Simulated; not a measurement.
# MgRh3: one candidate structure, part 2 of 2

Aim: relax MgRh3 from this start, Li3N type (P6/mmm, No. 191), and see where it ends.

DFT PBE, scalar-relativistic, plane waves, PAW.

**4. Relaxing cell and atoms**

The input, input.yaml:

```yaml
crystal:
  lattice:
    - [4.4274869135, 0.0, 0.0]
    - [-2.2137434568, 3.834316142, 0.0]
    - [0.0, 0.0, 4.7034295038]
  atoms:
    - { symbol: Mg, position: [0.0, 0.0, 0.0] }
    - { symbol: Rh, position: [0.0, 0.0, 0.5] }
    - { symbol: Rh, position: [0.3333333333, 0.6666666667, 0.0] }
    - { symbol: Rh, position: [0.6666666667, 0.3333333333, 0.0] }
basis:
  ecutwfc: 420
kpoints:
  mp_grid: { grid: [12, 12, 10] }
hamiltonian:
  xc: pbe
scf:
  occupations: { method: gaussian, width: 0.1 }
output:
  forces: true
  stress: true
  eigenvalues: true
  write_density: true
  write_potential: true
  elf: true
  volumetric_format: npy
relax:
  adjacent_minimum: "off"
  f_tol: 0.01
  max_steps: 80
  cell: { stress_tol: 0.05 }
```

Run with:

```console
$ dft run input.yaml --threads 1 --pin off --max-ram 2560MiB --backend cpu --events-out ev --progress --plain --runs-dir out
```

The log of the run, cut to the lines that bear on the results:

```text
Warning: RAYON_NUM_THREADS=1 ignored (pool sized by the plan → 1); use --threads N
[...]
Pseudopotentials: kind: paw
Pseudopotential: Mg, paw, valence charge 10, recommended cutoff 420 eV (normal), Mg.paw
Pseudopotential: Rh, paw, valence charge 17, recommended cutoff 420 eV (normal), Rh.paw
Functional definition: PBE
[...]
Crystal: 4 atoms, lattice volume = 79.847 Å³
Basis set: ecut = 420 eV, 1545 PW (Γ), exchange–correlation on 60×60×64 points (8 copies of the dense FFT grid, shifted against one another)
Bands: 37, of which v1, the nominal top of the filled ones, is band 31 counted from 1 (30 counted from 0)
Symmetry: 24 space group operations
Space group: P6/mmm (ITA 191), of the structure as read, at distance tolerance 4.3e-5 Å
k-points: 114 of 1440
[...]
SCF iter   1: F=—  HF=-21127.808228 eV  |F-HF|=—  |Δ(HF+E_count)|=         —  Δρ=3.50e-2  dr2=1.64e0  ethr=1.77e-3  ⟨swp⟩=5.8  Hψ=15730  notcnv=0
[...]
       -0.003453       0.000000      -0.000000
        0.000000      -0.003453      -0.000000
       -0.000000      -0.000000       0.003589
  P = ⅓ Tr σ = -0.0011 GPa (-0.011 kbar)
--- Band table (eV; the first three rows and the last of 114) ---
[...]
--- Relaxed structure (3 steps of the walk, 3 accepted, 1 SCFs on fresh bases) ---
  F+E_penalty+E_count = -21127.73511593 eV   max|allowed force component| = 2.047e-16 eV/Å   (the final SCF, on the basis selected at the relaxed cell)
  cell:  # Å, volume = 80.1076 Å³
    - [4.430557544403289, 2.8887376944689506e-11, -2.1010994165877915e-19]
    - [-2.2152787722266627, 3.836975386367606, 1.05054970830576e-19]
    - [-2.2320501854633497e-19, 0.0, 4.712230208645879]
  atoms:
    - { symbol: Mg, position: [2.2330609418949256e-36, 6.278596603217222e-36, 2.7167037236480137e-71] }
    - { symbol: Rh, position: [-3.009265538105056e-36, 1.465005874095251e-35, 0.5] }
    - { symbol: Rh, position: [0.3333333333333334, 0.6666666666666669, -3.7699925252627674e-35] }
    - { symbol: Rh, position: [0.6666666666666667, 0.33333333333333337, 4.2129717533470784e-35] }
```

Run time: 65 s. Hardware: 1 thread of Arm Neoverse V2, shared host; peak memory 0.51 GiB.

Step by step:

| step | E - E(step 1) (eV/cell) | largest force component (eV/Å) | pressure (GPa) | volume (Å³) |
| --- | --- | --- | --- | --- |
| 1 | 0.0000 | 0.0000 | 0.24 | 79.85 |
| 2 | -0.0001 | 0.0000 | 0.04 | 80.05 |
| 3 | -0.0001 | 0.0000 | 0.00 | 80.11 |
| 4 | -0.0002 | 0.0000 | 0.00 | 80.11 |

Step 1 is the start. Step 4 repeats the geometry before it on a plane-wave basis chosen anew for that cell, so its energy need not be comparable with the rows above.

|  | before | after | change |
| --- | --- | --- | --- |
| a (Å) | 4.427 | 4.431 | +0.1 % |
| b (Å) | 4.427 | 4.431 | +0.1 % |
| c (Å) | 4.703 | 4.712 | +0.2 % |
| volume (Å³/atom) | 19.96 | 20.03 | +0.3 % |
| shortest distance (Å) | 2.352 | 2.356 | +0.2 % |
| space group (0.01 Å) | P6/mmm | P6/mmm | same |

Forces and stress were held to the start's 24 operations: a distortion of lower symmetry was not tested.

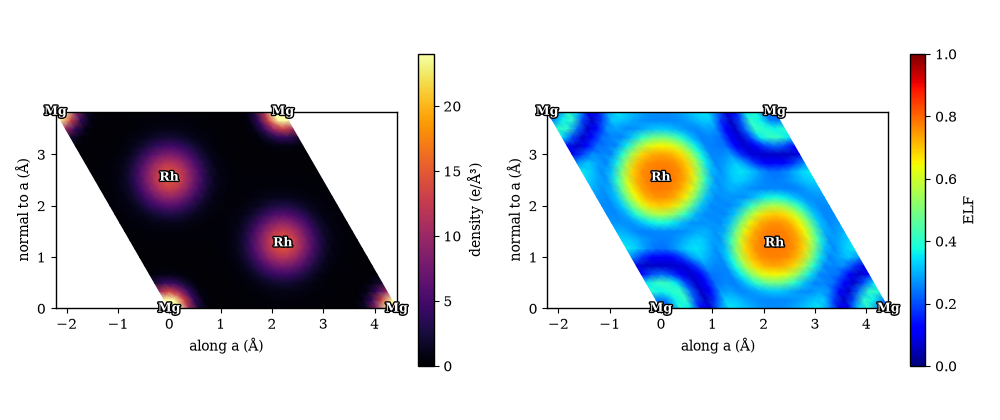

Density (left) and ELF (right) in a lattice plane of the grid's cell (edges 4.43 and 4.43 Å, at 0.000 of the third edge), which holds Mg and Rh. Only atoms in the plane are labelled; the density scale stops at 24.02 e/Å³. Both are smooth fields of the valence electrons: close to the nuclei they are not physical.

**5. A further run, with the input changed**

The input, input.yaml:

```yaml
crystal:
  lattice:
    - [4.4305575444, 0.0, 0.0]
    - [-2.2152787722, 3.8369753864, 0.0]
    - [0.0, 0.0, 4.7122302086]
  atoms:
    - { symbol: Mg, position: [0.0, 0.0, 0.0] }
    - { symbol: Rh, position: [0.0, 0.0, 0.5] }
    - { symbol: Rh, position: [0.3333333333, 0.6666666667, 0.0] }
    - { symbol: Rh, position: [0.6666666667, 0.3333333333, 0.0] }
basis:
  ecutwfc: 420
kpoints:
  mp_grid: { grid: [12, 12, 10] }
hamiltonian:
  xc: pbe
scf:
  occupations: { method: gaussian, width: 0.1 }
  max_iter: 1
output:
  forces: true
  eigenvalues: true
  stress: true
```

Run with:

```console
$ dft run input.yaml --threads 1 --pin off --max-ram 2560MiB --backend cpu --events-out ev --progress --plain --runs-dir out
```

The log of the run:

```text
Warning: RAYON_NUM_THREADS=1 ignored (pool sized by the plan → 1); use --threads N
[... 9 set-up lines as earlier in the session ...]
Crystal: 4 atoms, lattice volume = 80.108 Å³
Basis set: ecut = 420 eV, 1545 PW (Γ), exchange–correlation on 60×60×64 points (8 copies of the dense FFT grid, shifted against one another)
Bands: 37, of which v1, the nominal top of the filled ones, is band 31 counted from 1 (30 counted from 0)
[... 2 set-up lines as earlier in the session ...]
k-points: 114 of 1440
[... 8 set-up lines as earlier in the session ...]
SCF iter   1: F=—  HF=-21127.810185 eV  |F-HF|=—  |Δ(HF+E_count)|=         —  Δρ=3.53e-2  dr2=1.67e0  ethr=1.77e-3  ⟨swp⟩=4.4  Hψ=36657  notcnv=0
preconditioner: auto → LDOS  [metal: Δε(μ)=0.002 eV  Ē_g=5.073 eV  σ=0.100 eV  W_gap=0.01  n_scr=20 (ndim 8)  ℏωp=22.3 eV  f_vac=0.048  D(μ)=11.04/eV (n_scr^D=162)  β→1.0]
Error: did not converge after 1 iterations: dr2 = 1.67e0 (threshold 1.00e-7), under the density mixer `msr1`, which `scf.mixing.algorithm: auto` chose by the deck's other keys (type `scf.mixing.algorithm: msr1` to keep it); raise `scf.max_iter`, which need not help a stalled SCF, or adjust the mixing (`scf.mixing`) or, under a smearing, its width (`scf.occupations.width`, in either direction: another width is another result); this SCF holds its density and magnetisation to the symmetry operations that it keeps, and cannot end on a state that breaks one of them: if the state sought breaks one, re-run with `crystal.symmetry.detect: false`, without `crystal.symmetry.time_reversal: true`, on a non-collinear deck whose state breaks time reversal, with `crystal.symmetry.time_reversal: false` beside it (there exact exchange or a DFT+U term alone can polarise the run; a magnetic state wants starting moments), where the deck allows it (that run may end on another state, and need not converge either); this run sums exchange and correlation on more points than the dense box has (`basis.xc_grid`), where a deck that converges on the dense box may not converge: try another level (where the key is left out runs that use forces, runs that use the stress, dielectric runs by a finite field, finite-displacement phonons, runs of phonons.displacement_patterns under a GGA or a meta-GGA, phonons by method: dfpt, dielectric runs by the response, runs on support functions, runs on PAW files under a meta-GGA or a hybrid on one, runs at kind: all_electron or under a hybrid on a GGA, runs under a text's formulas of a gradient, and runs on PAW files that evaluate rPW86 or Becke's exchange or LYP's correlation can take a finer level, which can go by the root key accuracy; a number is taken as typed), or, where it is served, `1`, the dense box, on which forces and the stress change with where the atoms sit on the grid; a lower level also moves a field's Born charges, by the response (dielectric, § Limitations, in the input reference) or by a finite field; under a meta-GGA, try another mixer (`scf.mixing.algorithm: anderson` or `broyden`); mind that the stability of the state on which such a run converges can go unchecked at the default of `scf.lower_state_search`; see `basis.xc_grid`, Limitations — the other mixer that `auto` picks from is left to try (`scf.mixing.algorithm: broyden`); it can need more iterations, either can converge an SCF that the other leaves open, and the two can end on different states; the input reference at `scf.mixing.algorithm` says more, and from which start to try it
```

Run time: 6.7 s. Hardware: 1 thread of Arm Neoverse V2, shared host; peak memory 0.45 GiB.

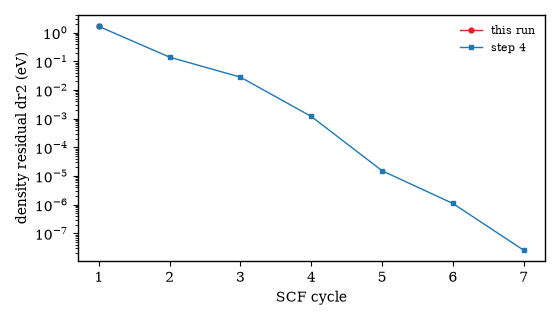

Residual by cycle in both runs.

**6. Diagnosis**

No self-consistency after 1 cycle. The density residual dr2 stood at 1.67 eV (threshold 1.0e-7). Its numbers are not properties of the system.

In the input, scf.max_iter is 1. The limit on iterations ended the loop before it was done.

Fix: delete scf.max_iter (the default then holds).

**7. Results**

What follows sums up all 2 parts. Changes of volume or cell count from the first structure of part 1.

Formation energies count from the elements, computed with the same settings in runs not shown here.

| quantity | value |
| --- | --- |
| cell | a = 4.431 Å, b = 4.431 Å, c = 4.712 Å, α = 90.00°, β = 90.00°, γ = 120.00° |
| space group | P6/mmm (No. 191) |
| volume | 20.03 Å³/atom |
| gap on the mesh | none (metal) |
| formation energy from the elements | +1.191 eV/atom |

What this shows: The space group stayed P6/mmm, and from the first guess the volume went from 14.49 to 20.03 Å³/atom. The formation energy of +1.19 eV/atom is positive, so the elements lie lower than this structure; another structure of the compound can lie lower.
